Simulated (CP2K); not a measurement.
**PM3 run of GeH3O (SMILES [O][GeH3])**

Aim: the vertical ionisation energy of GeH3O at PM3, from 2 runs. 

The results are computed with CP2K 2026.2.

11 further runs of the same task are left out: 8 that didn't finish, 3 set aside as unsound or not needed.

### Step 1. The molecule

GeH3O has 5 atoms, charge 0, and is taken as a doublet. SMILES: `[O][GeH3]`. Geometry: relaxed at PBE0-D4/def2-TZVP.

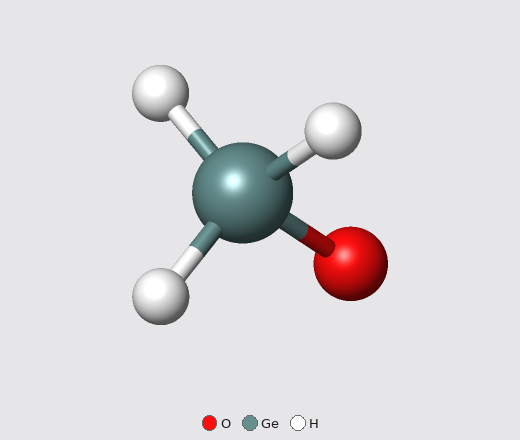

Viewed from a chosen angle; oxygen red, germanium teal, hydrogen white.

### Step 2. A single-point energy at PM3

The input, calc.inp:

```
&global
 project_name calc
 run_type ENERGY
 print_level MEDIUM
&end
&force_eval
 method Quickstep
 &dft
  charge 0
  multiplicity 2
  uks T
  ! Quickstep
  &qs
   method PM3
   eps_default 1.0E-10
   &se
    &coulomb
     cutoff [angstrom] 50
     rc_range [angstrom] 0
    &end
    &exchange
     cutoff [angstrom] 50
     rc_range [angstrom] 0
    &end
   &end
  &end
  &poisson
   periodic NONE
   poisson_solver ANALYTIC
  &end
  &scf
   scf_guess ATOMIC
   eps_scf 1.0E-06
   max_scf 100
   added_mos 8
   &diagonalization
    algorithm STANDARD
   &end
   &mixing
    method DIRECT_P_MIXING
    alpha 0.4
   &end
  &end
  ! extra output
  &print
   &moments
    periodic F
    reference COM
    max_moment 1
   &end
   &mo ON
    energies T
    occupation_numbers T
    ndigits 6
    &each
     qs_scf 0
    &end
    add_last NUMERIC
   &end
   &hirshfeld OFF
   &end
  &end
 &end
 ! structure
 &subsys
  ! box in angstrom
  &cell
   abc [angstrom] 10.5 10.5 10.4
   periodic NONE
  &end
  &coord
   O     -1.443900     0.418600     0.777300
   Ge     0.072300    -0.056300    -0.056900
   H     -0.162200    -0.091200    -1.574700
   H      0.548000    -1.418100     0.471500
   H      1.035700     1.073400     0.341400
  &end
  &topology
   &center_coordinates
   &end
  &end
 &end
&end
```

Started as:

```sh
$ OMP_NUM_THREADS=1 cp2k.psmp -i calc.inp > calc.out 2>&1
```

Standard output:

```text
CP2K| version string:                                       CP2K version 2026.2
[...]
 GLOBAL| Method name                                                        CP2K
[...]
 GLOBAL| Run type                                                         ENERGY
[...]
 *** WARNING in qs_environment.F:2191 :: More ADDED_MOs requested for beta ***
 *** spin than available.                                                  ***
 *** WARNING in qs_environment.F:2210 :: More added MOs requested than     ***
 *** available. The full set of unoccupied MOs will be used. Use           ***
 *** 'ADDED_MOS -1' to always use all available MOs and to get rid of this ***
[...]
                             - Atoms:                                          5
[...]
                             - Spherical basis functions:                     11
[...]
 Number of electrons:                                                          7
[...]
     1 P_Mix/Diag. 0.40E+00    0.0     0.39776824       -13.4116680315 -1.34E+01
[...]
    32 DIIS/Diag.  0.16E-05    0.0     0.00000085       -15.6167224382 -7.53E-12
  *** SCF run converged in    32 steps ***
  Core-core repulsion energy [eV]:                            324.24247981110750
  Core Hamiltonian energy [eV]:                              -668.17924605582311
  Two-electron integral energy [eV]:                         -162.03172520735018
  Electronic energy [eV]:                                    -749.19510865949815
  Total energy [eV]:                                         -424.95262884839070
  Atomic reference energy [eV]:                               425.81964874191090
  Heat of formation [kcal/mol]:                                19.99395530984879
[...]
 SE_DIPOLE| Moment [Debye]         -2.03441649       0.42969387       0.98386871
 SE_DIPOLE| Derivative [a.u.]       0.00000000       0.00000000       0.00000000
 ENERGY| Total FORCE_EVAL ( QS ) energy [hartree]            -15.616722438245375
[...]
```

Run time: 1.4 s. Hardware: 1 thread of Intel Xeon at 2.70GHz, shared host; peak memory 0.18 GiB.

### Step 3. The singlet cation at the same level

The input, job.inp:

```
&GLOBAL
    PROJECT_NAME job
    RUN_TYPE ENERGY
    PRINT_LEVEL MEDIUM
&END GLOBAL

&FORCE_EVAL
    METHOD QUICKSTEP
    &DFT
        CHARGE 1
        MULTIPLICITY 1
        ! Quickstep
        &QS
            METHOD PM3
            EPS_DEFAULT 1.0E-10
            &SE
                &COULOMB
                    CUTOFF [angstrom] 50
                    RC_RANGE [angstrom] 0
                &END COULOMB
                &EXCHANGE
                    CUTOFF [angstrom] 50
                    RC_RANGE [angstrom] 0
                &END EXCHANGE
            &END SE
        &END QS
        &POISSON
            PERIODIC NONE
            POISSON_SOLVER ANALYTIC
        &END POISSON
        ! self-consistent field
        &SCF
            SCF_GUESS ATOMIC
            EPS_SCF 1.0E-06
            MAX_SCF 40
            &OT ON
                MINIMIZER CG
                PRECONDITIONER FULL_SINGLE_INVERSE
            &END OT
            &OUTER_SCF
                EPS_SCF 1.0E-06
                MAX_SCF 10
            &END OUTER_SCF
        &END SCF
        ! extra output
        &PRINT
            &MOMENTS
                PERIODIC F
                REFERENCE COM
                MAX_MOMENT 1
            &END MOMENTS
            &MO_CUBES
                NLUMO 3
                NHOMO -1
                WRITE_CUBE F
            &END MO_CUBES
            &HIRSHFELD OFF
            &END HIRSHFELD
        &END PRINT
    &END DFT
    ! atoms, cell and kinds
    &SUBSYS
        &CELL
            ABC [angstrom] 10.5 10.5 10.4
            PERIODIC NONE
        &END CELL
        &COORD
            O     -1.443900     0.418600     0.777300
            Ge     0.072300    -0.056300    -0.056900
            H     -0.162200    -0.091200    -1.574700
            H      0.548000    -1.418100     0.471500
            H      1.035700     1.073400     0.341400
        &END COORD
        &TOPOLOGY
            &CENTER_COORDINATES
            &END CENTER_COORDINATES
        &END TOPOLOGY
    &END SUBSYS
&END FORCE_EVAL
```

Started as:

```sh
$ OMP_NUM_THREADS=1 cp2k.psmp job.inp > job.out
```

Standard output:

```text
CP2K| version string:                                       CP2K version 2026.2
[...]
 GLOBAL| Method name                                                        CP2K
[...]
 GLOBAL| Run type                                                         ENERGY
[...]
                             - Atoms:                                          5
[...]
                             - Spherical basis functions:                     11
[...]
 Number of electrons:                                                         12
[...]
     1 OT CG       0.80E-01    0.0     0.55912482       -13.6724132087 -1.37E+01
[...]
    15 OT CG       0.48E+00    0.0     0.00000032       -15.1906209963 -3.69E-11
  *** SCF run converged in    15 steps ***
  Core-core repulsion energy [eV]:                            324.24247981110750
  Core Hamiltonian energy [eV]:                              -627.08967952202192
  Two-electron integral energy [eV]:                         -221.02123847905574
  Electronic energy [eV]:                                    -737.60029876154977
  Total energy [eV]:                                         -413.35781895044232
  Atomic reference energy [eV]:                               425.81964874191090
  Heat of formation [kcal/mol]:                               287.37664474794411
[...]
 SE_DIPOLE| Moment [Debye]         -0.83915597      -0.59723776      -0.09759187
 SE_DIPOLE| Derivative [a.u.]       0.00000000       0.00000000       0.00000000
 *** WARNING in qs_scf_post_se.F:140 :: Printing of MO cube files not ***
 *** implemented for Semi-Empirical method.                           ***
 ENERGY| Total FORCE_EVAL ( QS ) energy [hartree]            -15.190620996324231
[...]
```

Run time: 2.3 s. Hardware: 1 thread of Intel Xeon at 2.70GHz, shared host; peak memory 0.19 GiB.

### Step 4. What came out

At PM3:

| quantity | value |
| --- | --- |
| doublet GeH3O: total energy | -15.61672 Eh |
| doublet GeH3O: dipole moment | 2.30 D |
| doublet GeH3O: HOMO energy (highest over α and β) | -10.79 eV |
| doublet GeH3O: LUMO energy (lowest over α and β) | -0.72 eV |
| doublet GeH3O: heat of formation | 20.0 kcal/mol |
| singlet cation: total energy | -15.19062 Eh |
| singlet cation: heat of formation | 287.4 kcal/mol |
| vertical ionisation energy (to the singlet cation) | 11.595 eV |

**Reading.** Removing an electron at fixed nuclei costs 11.59 eV (267 kcal/mol). Only the singlet of the ionised species was computed; a triplet could lie lower.
